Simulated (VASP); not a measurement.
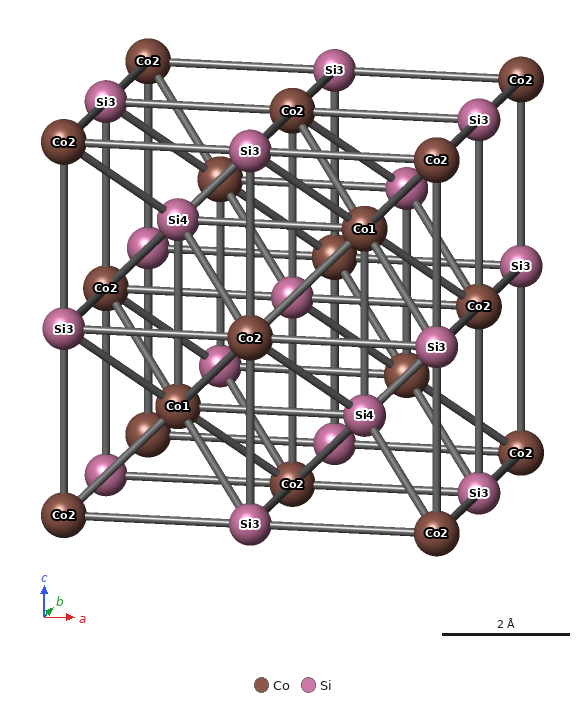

The starting structure (ball-and-stick view of the cell 4 times as large as that of the calculation, set on its symmetry axes, seen slightly off an axis; atoms are numbered from 1 in the order of the input).

**CoSi: geometry relaxation (part 1 of 4)**

- system: CoSi (4 atoms in the cell)
- method: Kohn-Sham DFT of a periodic cell, PBE, VASP PAW PBE potentials, recommended, spin-polarised (VASP 6.6.1)

The structure was built on a prototype by a generator; it need not be a known phase.

**OSZICAR**
```
N       E                     dE             d eps       ncg     rms          rms(c)
DAV:   1     0.132349277683E+03    0.13235E+03   -0.11062E+04  1216   0.143E+03
DAV:   2    -0.195136365379E+02   -0.15186E+03   -0.14638E+03  1219   0.288E+02
DAV:   3    -0.267635259292E+02   -0.72499E+01   -0.68405E+01  1481   0.738E+01
DAV:   4    -0.270308526643E+02   -0.26733E+00   -0.26492E+00  1524   0.128E+01
DAV:   5    -0.270394566867E+02   -0.86040E-02   -0.86005E-02  1463   0.231E+00    0.176E+01
RMM:   6    -0.373345886300E+02   -0.10295E+02   -0.76143E+01  1223   0.103E+02    0.402E+01
RMM:   7    -0.240035325147E+02    0.13331E+02   -0.26209E+01  1216   0.628E+01    0.324E+00
RMM:   8    -0.239951145678E+02    0.84179E-02   -0.74456E-01  1216   0.734E+00    0.165E+00
RMM:   9    -0.239838439775E+02    0.11271E-01   -0.18779E-01  1216   0.265E+00    0.868E-01
RMM:  10    -0.239847657694E+02   -0.92179E-03   -0.26023E-02  1240   0.123E+00    0.436E-01
RMM:  11    -0.239829296521E+02    0.18361E-02   -0.72388E-03  1233   0.948E-01    0.190E-01
RMM:  12    -0.239830257134E+02   -0.96061E-04   -0.20908E-03  1272   0.383E-01    0.145E-01
RMM:  13    -0.239830592336E+02   -0.33520E-04   -0.58768E-04  1081   0.202E-01
   1 F= -.23983059E+02 E0= -.23947967E+02  d E =-.239831E+02  mag=     1.7510
       N       E                     dE             d eps       ncg     rms          rms(c)
DAV:   1    -0.485635866987E+02   -0.24581E+02   -0.31605E+02  1313   0.237E+02    0.484E+01
RMM:   2    -0.698474597368E+02   -0.21284E+02   -0.40523E+02  1334   0.287E+02    0.850E+01
RMM:   3    -0.248112853015E+02    0.45036E+02   -0.15234E+02  1230   0.140E+02    0.158E+01
RMM:   4    -0.243793979043E+02    0.43189E+00   -0.15880E+01  1229   0.413E+01    0.122E+01
RMM:   5    -0.243316102779E+02    0.47788E-01   -0.47508E+00  1242   0.182E+01    0.664E+00
RMM:   6    -0.243229327904E+02    0.86775E-02   -0.12002E+00  1241   0.987E+00    0.342E+00
RMM:   7    -0.243510466512E+02   -0.28114E-01   -0.27976E-01  1314   0.331E+00    0.319E+00
RMM:   8    -0.243534080151E+02   -0.23614E-02   -0.50710E-02  1235   0.256E+00    0.224E+00
RMM:   9    -0.243565002901E+02   -0.30923E-02   -0.21158E-02  1313   0.973E-01    0.516E-01
RMM:  10    -0.243559004860E+02    0.59980E-03   -0.35182E-03  1270   0.603E-01    0.262E-01
RMM:  11    -0.243560243213E+02   -0.12384E-03   -0.18115E-03  1115   0.242E-01    0.115E-01
RMM:  12    -0.243560477074E+02   -0.23386E-04   -0.21500E-04   841   0.143E-01
   2 F= -.24356048E+02 E0= -.24338370E+02  d E =-.372988E+00  mag=     0.1642
       N       E                     dE             d eps       ncg     rms          rms(c)
DAV:   1    -0.283322747087E+02   -0.39763E+01   -0.48186E+01  1273   0.105E+02    0.172E+01
RMM:   2    -0.357296836417E+02   -0.73974E+01   -0.42785E+01  1217   0.649E+01    0.267E+01
RMM:   3    -0.247747285458E+02    0.10955E+02   -0.15308E+01  1216   0.571E+01    0.428E+00
RMM:   4    -0.247148756535E+02    0.59853E-01   -0.45598E-01  1219   0.517E+00    0.245E+00
RMM:   5    -0.246853346518E+02    0.29541E-01   -0.74322E-02  1229   0.269E+00    0.127E+00
RMM:   6    -0.246736202732E+02    0.11714E-01   -0.33869E-02  1238   0.183E+00    0.260E-01
RMM:   7    -0.246747558189E+02   -0.11355E-02   -0.12581E-02  1267   0.758E-01    0.180E-01
RMM:   8    -0.246750206449E+02   -0.26483E-03   -0.22167E-03  1305   0.327E-01    0.800E-02
RMM:   9    -0.246750433738E+02   -0.22729E-04   -0.11263E-04   799   0.117E-01
   3 F= -.24675043E+02 E0= -.24657537E+02  d E =-.691984E+00  mag=     0.0021
       N       E                     dE             d eps       ncg     rms          rms(c)
DAV:   1    -0.247223645856E+02   -0.47344E-01   -0.50265E-01  1328   0.103E+01    0.183E+00
RMM:   2    -0.248135313913E+02   -0.91167E-01   -0.62253E-01  1216   0.890E+00    0.289E+00
RMM:   3    -0.246839371135E+02    0.12959E+00   -0.23574E-01  1216   0.662E+00    0.344E-01
RMM:   4    -0.246829898406E+02    0.94727E-03   -0.57320E-03  1214   0.545E-01    0.430E-02
RMM:   5    -0.246830660181E+02   -0.76178E-04   -0.89329E-04  1180   0.327E-01
   4 F= -.24683066E+02 E0= -.24665684E+02  d E =-.700007E+00  mag=     0.0003
       N       E                     dE             d eps       ncg     rms          rms(c)
DAV:   1    -0.253845561585E+02   -0.70157E+00   -0.92157E+00  1294   0.442E+01    0.804E+00
RMM:   2    -0.268940398373E+02   -0.15095E+01   -0.12084E+01  1216   0.411E+01    0.118E+01
RMM:   3    -0.246645184038E+02    0.22295E+01   -0.44644E+00  1216   0.281E+01    0.137E+00
RMM:   4    -0.246533817518E+02    0.11137E-01   -0.98817E-02  1216   0.175E+00    0.443E-01
RMM:   5    -0.246524984625E+02    0.88329E-03   -0.11036E-02  1230   0.833E-01    0.227E-01
RMM:   6    -0.246523554772E+02    0.14299E-03   -0.25577E-03  1247   0.453E-01    0.791E-02
RMM:   7    -0.246524119633E+02   -0.56486E-04   -0.74929E-04  1089   0.305E-01
   5 F= -.24652412E+02 E0= -.24635064E+02  d E =-.669353E+00  mag=     0.0000
       N       E                     dE             d eps       ncg     rms          rms(c)
DAV:   1    -0.249846241165E+02   -0.33227E+00   -0.38693E+00  1298   0.291E+01    0.499E+00
RMM:   2    -0.256284252788E+02   -0.64380E+00   -0.42244E+00  1216   0.223E+01    0.771E+00
RMM:   3    -0.246929540872E+02    0.93547E+00   -0.15644E+00  1216   0.177E+01    0.104E+00
RMM:   4    -0.246845980271E+02    0.83561E-02   -0.36603E-02  1218   0.151E+00    0.177E-01
RMM:   5    -0.246848472163E+02   -0.24919E-03   -0.55634E-03  1214   0.775E-01    0.187E-01
RMM:   6    -0.246846758474E+02    0.17137E-03   -0.19554E-03  1241   0.428E-01    0.638E-02
RMM:   7    -0.246847015961E+02   -0.25749E-04   -0.61519E-04  1060   0.294E-01
   6 F= -.24684702E+02 E0= -.24667408E+02  d E =-.701642E+00  mag=    -0.0001
       N       E                     dE             d eps       ncg     rms          rms(c)
DAV:   1    -0.247041320870E+02   -0.19456E-01   -0.22216E-01  1282   0.694E+00    0.124E+00
RMM:   2    -0.247448413017E+02   -0.40709E-01   -0.27707E-01  1216   0.584E+00    0.194E+00
RMM:   3    -0.246861527458E+02    0.58689E-01   -0.10352E-01  1216   0.447E+00    0.243E-01
RMM:   4    -0.246856828600E+02    0.46989E-03   -0.25173E-03  1210   0.392E-01    0.262E-02
RMM:   5    -0.246857182784E+02   -0.35418E-04   -0.43310E-04  1032   0.226E-01
   7 F= -.24685718E+02 E0= -.24668409E+02  d E =-.702659E+00  mag=     0.0000
```

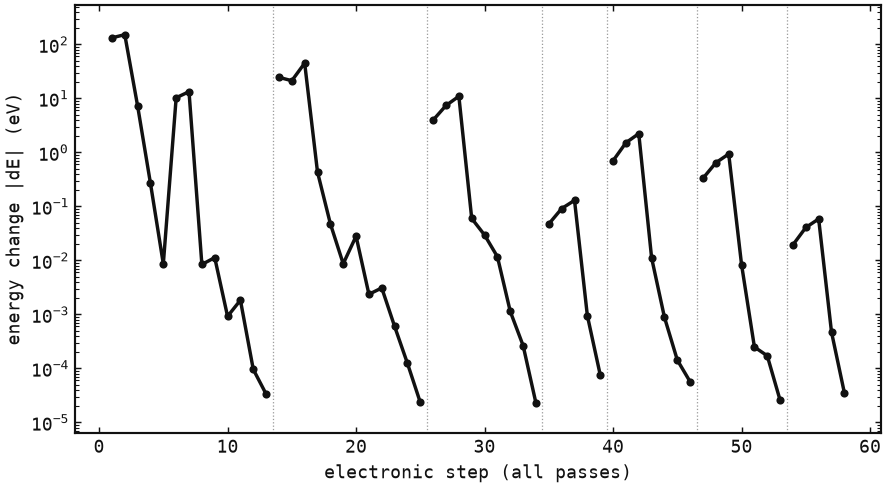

Convergence of the self-consistent field: energy change |dE| against the electronic step. Each stretch between dotted lines is the SCF of one geometry step of a relaxation. The 7 ionic steps take 5 to 13 electronic steps each. The density is held fixed in the first few steps, and dE rises again when its update begins.

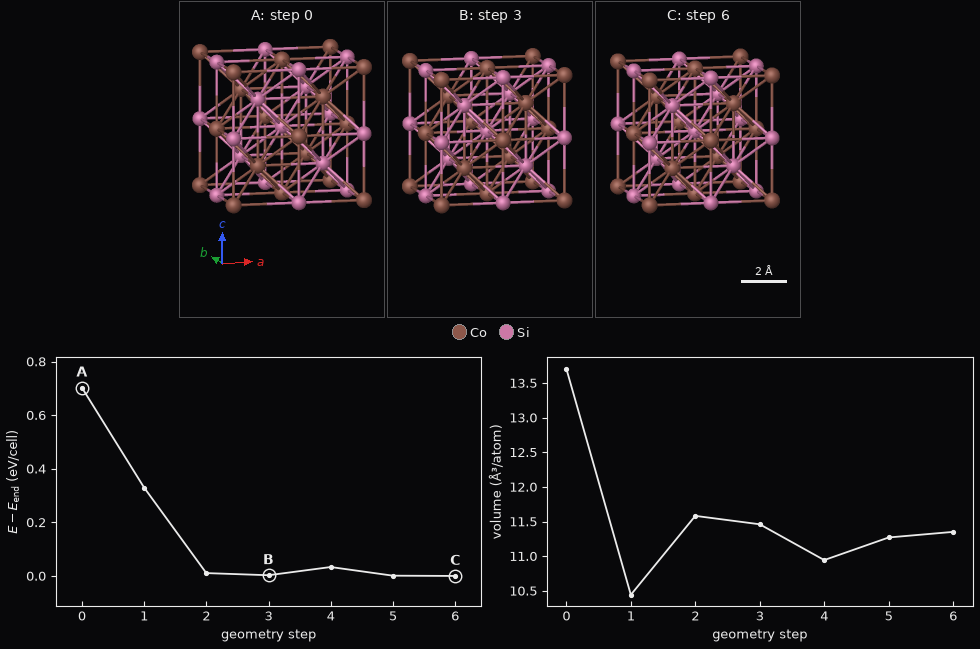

Frames of the relaxation (ball-and-stick view of the cell 4 times as large as that of the calculation, set on its symmetry axes, seen slightly off an axis) above the curves, on which the letters mark them (steps are counted from 0).

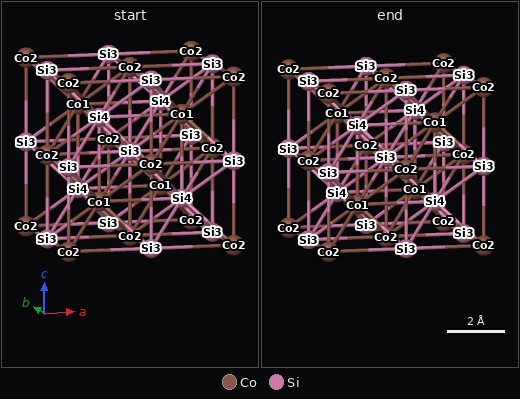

Before (left) and after (right) the relaxation, at one scale (ball-and-stick view of the cell 4 times as large as that of the calculation, set on its symmetry axes, seen slightly off an axis). The energy falls by 0.703 eV per cell of the calculation in 6 geometry steps. All forces vanish by symmetry, so only the cell relaxes. No atom moves by more than 0.005 Å relative to the cell. The volume changes by −17.2 %, with a = b = c 6.030 → 5.663 Å (−6.1 %). Among the contacts that change: Co1–Si4 3.015 → 2.832 Å, Co1–Co2 2.611 → 2.452 Å, Co1–Si3 2.611 → 2.452 Å, Si3–Si4 2.611 → 2.452 Å. The space group stays Fd-3m (No. 227). (Atoms are counted from 1 in the order of the input.)

**Parts of OUTCAR**
```
EDIFF = 1E-4
   EDIFFG = -0.08
   ENCUT = 520
   GGA = PE
   IBRION = 2
   ISIF = 3
   ISMEAR = 0
   ISPIN = 2
   LASPH = True
   LORBIT = 11
   LREAL = False
   NELM = 60
   NSW = 24
   PREC = Normal

 ion  position               nearest neighbor table
   1  0.250  0.250  0.250-   2 2.61   2 2.61   2 2.61   2 2.61   3 2.61   3 2.61   3 2.61   3 2.61
                             4 3.02   4 3.02   4 3.02   4 3.02   4 3.02   4 3.02
   2  0.000  0.000  0.000-   4 2.61   4 2.61   4 2.61   1 2.61   4 2.61   1 2.61   1 2.61   1 2.61
                             3 3.02   3 3.02   3 3.02   3 3.02   3 3.02   3 3.02
   3  0.500  0.500  0.500-   1 2.61   1 2.61   1 2.61   1 2.61   4 2.61   4 2.61   4 2.61   4 2.61
                             2 3.02   2 3.02   2 3.02   2 3.02   2 3.02   2 3.02
   4  0.750  0.750  0.750-   3 2.61   3 2.61   3 2.61   2 2.61   3 2.61   2 2.61   2 2.61   2 2.61
                             1 3.02   1 3.02   1 3.02   1 3.02   1 3.02   1 3.02

  LATTYP: Found a face centered cubic cell.
 ALAT       =     6.0302416600

  Lattice vectors:

 A1 = (   0.0000000000,   3.0151208300,   3.0151208300)
 A2 = (   3.0151208300,   0.0000000000,   3.0151208300)
 A3 = (   3.0151208300,   3.0151208300,   0.0000000000)

Analysis of symmetry for initial positions (statically):
=====================================================================
 Subroutine PRICEL returns:
 Original cell was already a primitive cell.

 Routine SETGRP: Setting up the symmetry group for a
 face centered cubic supercell.

 Subroutine GETGRP returns: Found 48 space group operations
 (whereof 24 operations were pure point group operations)
 out of a pool of 48 trial point group operations.

The static configuration has the point symmetry T_d .
 The point group associated with its full space group is O_h .

Analysis of symmetry for dynamics (positions and initial velocities):
=====================================================================
 Subroutine PRICEL returns:
 Original cell was already a primitive cell.

 Routine SETGRP: Setting up the symmetry group for a
 face centered cubic supercell.

 Subroutine GETGRP returns: Found 48 space group operations
 (whereof 24 operations were pure point group operations)
 out of a pool of 48 trial point group operations.

The dynamic configuration has the point symmetry T_d .
 The point group associated with its full space group is O_h .

Analysis of structural, dynamic, and magnetic symmetry:
=====================================================================
 Subroutine PRICEL returns:
 Original cell was already a primitive cell.

 Routine SETGRP: Setting up the symmetry group for a
 face centered cubic supercell.

 Subroutine GETGRP returns: Found 48 space group operations
 (whereof 24 operations were pure point group operations)
 out of a pool of 48 trial point group operations.

The overall configuration has the point symmetry T_d .
 The point group associated with its full space group is O_h .

 Subroutine INISYM returns: Found 48 space group operations
 (whereof 24 operations are pure point group operations),
 and found     1 'primitive' translations

----------------------------------------------------------------------------------------

                                     Primitive cell

  volume of cell :      54.8206

  direct lattice vectors                    reciprocal lattice vectors
     0.000000000  3.015120830  3.015120830    -0.165830833  0.165830833  0.165830833
     3.015120830  0.000000000  3.015120830     0.165830833 -0.165830833  0.165830833
     3.015120830  3.015120830  0.000000000     0.165830833  0.165830833 -0.165830833

  length of vectors
     4.264024770  4.264024770  4.264024770     0.287227429  0.287227429  0.287227429

  position of ions in fractional coordinates (direct lattice)
     0.250000000  0.250000000  0.250000000
     0.000000000  0.000000000  0.000000000
     0.500000000  0.500000000  0.500000000
     0.750000000  0.750000000  0.750000000

  ion indices of the primitive-cell ions
   primitive index   ion index
                 1           1
                 2           2
                 3           3
                 4           4

----------------------------------------------------------------------------------------

 KPOINTS: k-points

Automatic generation of k-mesh.
 Grid dimensions read from file:
 generate k-points for:    6    6    6

 Generating k-lattice:

  Cartesian coordinates                     Fractional coordinates (reciprocal lattice)
    -0.027638472  0.027638472  0.027638472     0.166666667  0.000000000  0.000000000
     0.027638472 -0.027638472  0.027638472     0.000000000  0.166666667  0.000000000
     0.027638472  0.027638472 -0.027638472     0.000000000  0.000000000  0.166666667

  Length of vectors
     0.047871238  0.047871238  0.047871238

  Shift w.r.t. Gamma in fractional coordinates (k-lattice)
     0.000000000  0.000000000  0.000000000

 Subroutine IBZKPT returns following result:
 ===========================================

 Found     16 irreducible k-points:

 Following reciprocal coordinates:
            Coordinates               Weight
  0.000000  0.000000  0.000000      1.000000
  0.166667  0.000000  0.000000      8.000000
  0.333333  0.000000  0.000000      8.000000
  0.500000  0.000000  0.000000      4.000000
  0.166667  0.166667  0.000000      6.000000
  0.333333  0.166667  0.000000     24.000000
  0.500000  0.166667  0.000000     24.000000
 -0.333333  0.166667  0.000000     24.000000
 -0.166667  0.166667  0.000000     12.000000
  0.333333  0.333333  0.000000      6.000000
  0.500000  0.333333  0.000000     24.000000
 -0.333333  0.333333  0.000000     12.000000
  0.500000  0.500000  0.000000      3.000000
  0.500000  0.333333  0.166667     24.000000
 -0.333333  0.333333  0.166667     24.000000
 -0.333333  0.500000  0.166667     12.000000
   k-points           NKPTS =     16   k-points in BZ     NKDIM =     16   number of bands    NBANDS=     19
   number of dos      NEDOS =    301   number of ions     NIONS =      4
   total plane-waves  NPLWV =  13824
   dimension x,y,z NGX =    24 NGY =   24 NGZ =   24
   dimension x,y,z NGXF=    48 NGYF=   48 NGZF=   48
   ions per type =               2   2
   NGX,Y,Z   is equivalent  to a cutoff of   9.36,  9.36,  9.36 a.u.
   NGXF,Y,Z  is equivalent  to a cutoff of  18.71, 18.71, 18.71 a.u.
 SYSTEM =  unknown system
   PREC   = normal    normal or accurate (medium, high low for compatibility)
   ISTART =      0    job   : 0-new  1-cont  2-samecut
   ICHARG =      2    charge: 1-file 2-atom 10-const
   ISPIN  =      2    spin polarized calculation?
   LNONCOLLINEAR =      F non collinear calculations
   LSORBIT =      F    spin-orbit coupling
   LASPH  =      T    aspherical Exc in radial PAW
   ENCUT  =  520.0 eV  38.22 Ry    6.18 a.u.   7.93  7.93  7.93*2*pi/ulx,y,z
   NELM   =     60;   NELMIN=  2; NELMDL= -5     # of ELM steps
   EDIFF  = 0.1E-03   stopping-criterion for ELM
   LREAL  =      F    real-space projection
   EDIFFG = -.8E-01   stopping-criterion for IOM
   NSW    =     24    number of steps for IOM
   IBRION =      2    ionic relax: 0-MD 1-quasi-New 2-CG
   NFREE  =      1    steps in history (QN), initial steepest desc. (CG)
   ISIF   =      3    stress and relaxation
   ISYM   =      2    0-nonsym 1-usesym 2-fastsym
   POTIM  = 0.5000    time-step for ionic-motion
   TEBEG  =    0.0;   TEEND  =   0.0 temperature during run
   PSTRESS=    0.0 pullay stress
   NELECT =      26.0000    total number of electrons
   NUPDOWN=      -1.0000    fix difference up-down
   EMIN   =  10.00;   EMAX   =-10.00  energy-range for DOS
   EFERMI =   0.00;   METHOD = LEGACY
   ISMEAR =     0;   SIGMA  =   0.15  broadening in eV -4-tet -1-fermi 0-gaus
   EFERMI_NEDOS =   21; number of points for ismear=-14 and -15
   IALGO  =     68    algorithm
   IMIX   =      4    mixing-type and parameters
     AMIX     =   0.40;   BMIX     =  1.00
     AMIX_MAG =   1.60;   BMIX_MAG =  1.00
  volume/ion in A,a.u.               =      13.71        92.49
  Fermi-wavevector in a.u.,A,eV,Ry     =   1.276687  2.412589 22.176553  1.629931
  Thomas-Fermi vector in A             =   2.409329
   LORBIT       =     11    0 simple, 1 ext, 2 COOP (PROOUT), +10 PAW based schemes
   GGA     = PE    functional components
   LHFCALC =     F    Hartree Fock is set to
   AEXX    =    0.0000 exact exchange contribution
   IVDW    =     0    specifies the selected vdW correction
   LEPSILON=     F    determine dielectric tensor
   LRPA    =     F    only Hartree local field effects (RPA)
 conjugate gradient relaxation of ions
 spin polarized calculation
 RMM-DIIS sequential band-by-band and
 Gauss-broadening in eV      SIGMA  =   0.15
  energy-cutoff  :      520.00
  volume of cell :       54.82
 maximum number of plane-waves:      1492
   NGX = 15   NGY = 15   NGZ = 15

--------------------------------------- Ionic step        1  -------------------------------------------

 number of electron      26.0000013 magnetization       1.7616285

 Free energy of the ion-electron system (eV)
  ---------------------------------------------------
  ext. energy  EPLUGINS =         0.00000000
  ---------------------------------------------------
  free energy    TOTEN  =       -23.98305923 eV

  energy without entropy =      -23.91287528  energy(sigma->0) =      -23.94796726

 E-fermi :   9.2211     XC(G=0): -11.7516     alpha+bet :-15.7674
```

Cost: the PBE cell relaxation behind this (4 atoms in its input) took 52 s (wall time) on one MPI rank of AMD EPYC 9R45 (Zen 5). The command was `mpirun -np 1 vasp_std > vasp.out`. The host was shared with other jobs, which can slow a run.
